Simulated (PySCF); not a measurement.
**Atomic calculation, with input and output: Re⁻**

Re⁻, configuration 1s2 2s2 2p6 3s2 3p6 3d10 4s2 4p6 4d10 4f14 5s2 5p6 5d6 6s2, multiplicity 5. Computed at this level: unrestricted LDA, aug-cc-pVQZ-PP with ECP60, scalar-relativistic core potential (PySCF).

**Input**
```python
from pyscf import gto, scf, dft, mp, cc
mol = gto.M(atom="Re 0 0 0", charge=-1, spin=4, symmetry="D2h",
            basis="aug-cc-pVQZ-PP",
            ecp="aug-cc-pVQZ-PP")
mf = dft.UKS(mol, xc="LDA,VWN")
mf.irrep_nelec = {'Ag': (4, 2), 'B1g': (1, 1), 'B2g': (1, 0), 'B3g': (1, 0), 'B1u': (1, 1), 'B2u': (1, 1), 'B3u': (1, 1)}
mf.kernel()
```

The script is an equivalent of what the driver set up; the driver started from orbitals of its own, so the log can be shorter than this script's would be, and it computed the properties (radii, ⟨L²⟩, response) afterwards. It held the occupations shell by shell, which the script's counts by irreducible representation don't always enforce.

**Log (extracts)**
```
damping factor = 0
level_shift factor = 0
DIIS = <class 'pyscf.scf.diis.CDIIS'>
diis_start_cycle = 1
diis_space = 10
diis_damp = 0
SCF conv_tol = 1e-09
SCF conv_tol_grad = None
number electrons alpha = 10  beta = 6
XC functionals = LDA,VWN
    P. A. M. Dirac.,  Math. Proc. Cambridge Philos. Soc. 26, 376 (1930)
    F. Bloch.,  Z. Phys. 57, 545 (1929)
    S. H. Vosko, L. Wilk, and M. Nusair.,  Can. J. Phys. 58, 1200 (1980)
cycle= 1 E= -78.3222406659632  delta_E= -0.0241  |g|= 0.126  |ddm|= 1.34
cycle= 2 E= -78.2810648573538  delta_E= 0.0412  |g|= 0.276  |ddm|= 0.716
cycle= 3 E= -78.3302744444489  delta_E= -0.0492  |g|= 0.0207  |ddm|= 0.603
cycle= 4 E= -78.3304850358168  delta_E= -0.000211  |g|= 0.0103  |ddm|= 0.0984
cycle= 5 E= -78.3305443451184  delta_E= -5.93e-05  |g|= 0.00729  |ddm|= 0.0814
cycle= 6 E= -78.330597355478  delta_E= -5.3e-05  |g|= 0.000412  |ddm|= 0.0291
cycle= 7 E= -78.3305975145115  delta_E= -1.59e-07  |g|= 0.000104  |ddm|= 0.000743
cycle= 8 E= -78.3305975229311  delta_E= -8.42e-09  |g|= 3.18e-05  |ddm|= 0.000128
cycle= 9 E= -78.3305975238166  delta_E= -8.86e-10  |g|= 6.17e-06  |ddm|= 5.83e-05
converged SCF energy = -78.3305975238166  <S^2> = 6.1317957  2S+1 = 5.0524433
```

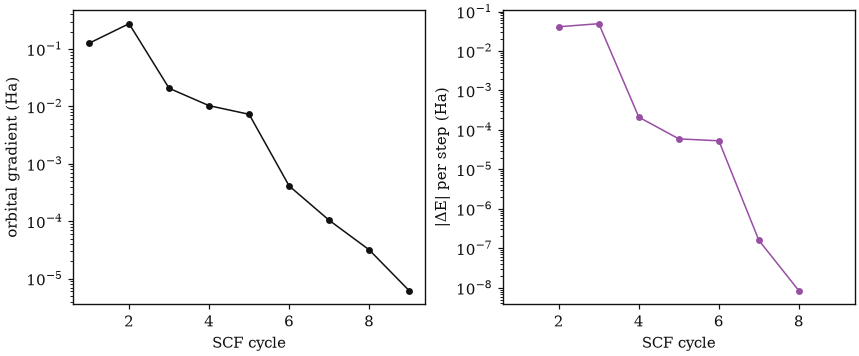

Convergence: orbital gradient and change of the energy from step to step (the smallest changes aren't drawn) against the SCF cycle. The residual comes down, with one marked jump up, by a factor of about 2, at step 2. It goes from 0.13 to 6.2×10⁻⁶ in 9 steps.

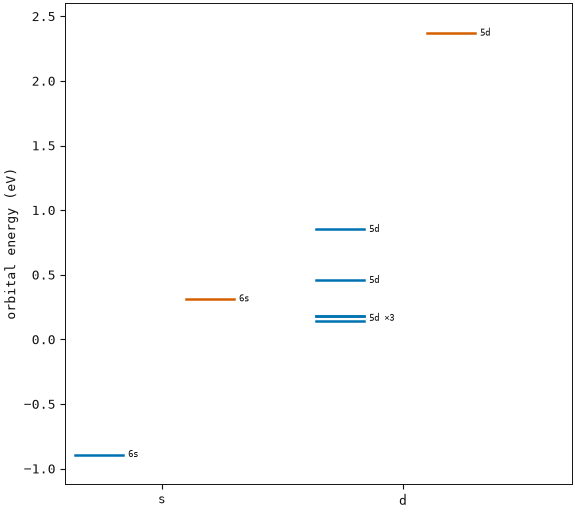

Orbital energies of the mean field, from the top down to −0.891 eV, by angular momentum, α spin at the left of each column and β at the right; ×n counts the orbitals under one label. Empty levels that the record names by l alone aren't drawn. The highest filled orbital is 5d β at 2.37 eV, the lowest empty one p β at 1.98 eV. A filled level above zero isn't a property of the atom (see the remarks).

**Key numbers**

```tsv
quantity	value
outcome	converged; a filled orbital lies above zero
total energy (valence electrons, under a core potential)	−78.330598 hartree
⟨S²⟩	6.132
⟨L²⟩	6.02
SCF iterations	9
hardware	1 CPU thread, shared host
CPU time	2 s (integrals apart)
```

**Notes**

The highest filled orbital (5d, 2.37 eV) lies above zero. That is common for anions, where the functional's self-interaction leaves the outer electrons unbound; only the finite basis holds them, so such levels depend on it. The driver held the occupations shell by shell, and empty p levels lie below the filled 5d.
